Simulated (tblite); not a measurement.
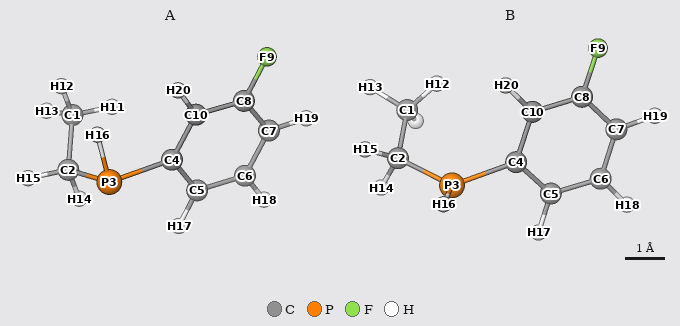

Two geometries of C₈H₁₀FP, drawn at one scale. One is the start of a relaxation, the other its converged end. The picture is a ball-and-stick view, seen face on.

Computed with GFN2-xTB geometry optimisation, gas phase in tblite 0.8.0. 

Which one is relaxed?

Structure A is the relaxed one. H16 moves most after the best rigid fit: 1.80 Å. By element the largest moves are H 1.80 Å, P 0.49 Å, C 0.48 Å, F 0.38 Å. Among the contacts that change: C2–P3 1.785 → 1.864 Å, P3–C4 1.790 → 1.831 Å, C2–H14 1.134 → 1.094 Å, C1–H13 1.122 → 1.089 Å. Among the angles between lasting bonds that change: C2–P3–H16 118.2° → 95.3°, C4–P3–H16 116.5° → 94.8°, C2–P3–C4 118.8° → 98.7°. Groups turn about C1–C2 by about 30°. After 128 geometry steps the energy has fallen by 203.9 kJ/mol. The run took 1.1 s on 1 thread of Arm Neoverse V1 (shared host).
